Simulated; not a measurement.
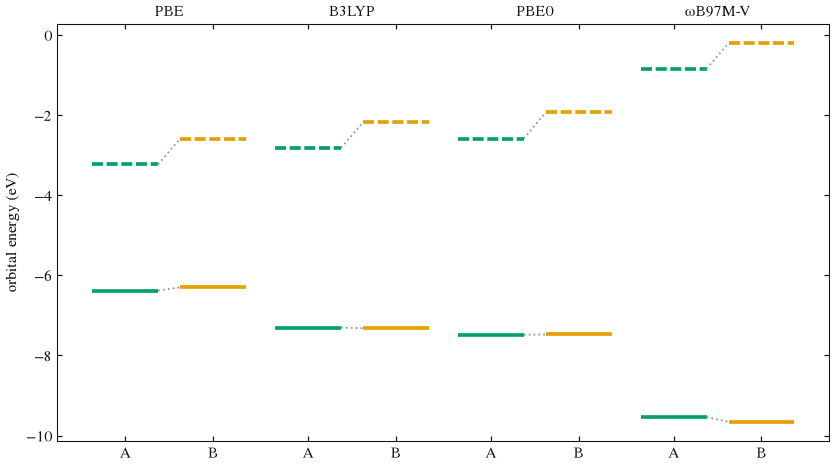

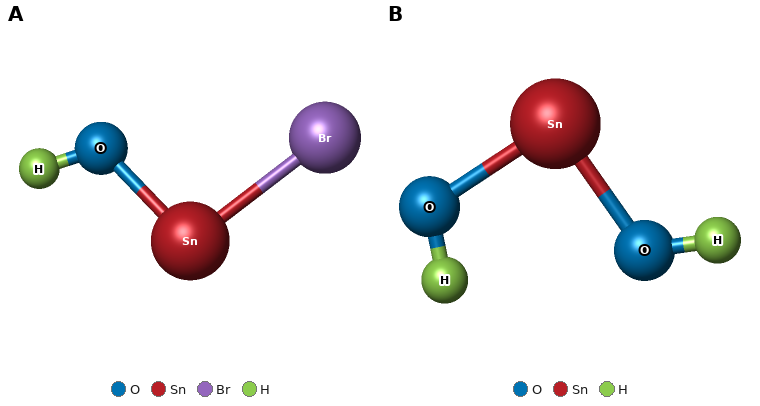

One change: A, SnHOBr (SMILES [OH][Sn][Br]), becomes B, SnH₂O₂ (SMILES [OH][Sn][OH]). Br on Sn is replaced by OH. HOMO (solid) and LUMO (dashed) computed in def2-TZVPP at PBE0-D4/def2-TZVP geometries, both minima by their frequencies, gas phase.

**What does the change do to HOMO and LUMO?**

PBE: the HOMO rises by 0.08 eV, the LUMO rises by 0.64 eV, and the separation goes from 3.15 to 3.71 eV. B3LYP: the HOMO falls by 0.02 eV, the LUMO rises by 0.63 eV, and the separation goes from 4.49 to 5.14 eV. PBE0: the HOMO hardly moves, the LUMO rises by 0.65 eV, and the separation goes from 4.90 to 5.54 eV. ωB97M-V: the HOMO falls by 0.12 eV, the LUMO rises by 0.64 eV, and the separation goes from 8.69 to 9.45 eV.

**Do the functionals agree on the effect?**

Not on every direction; the HOMO shift lies between −0.12 and 0.08 eV and the LUMO shift between 0.63 and 0.65 eV, while the separations themselves differ by up to 5.7 eV between functionals.

Known limits of this run: core potentials past krypton; spin-orbit coupling is left out, and with Sn it can shift these values.
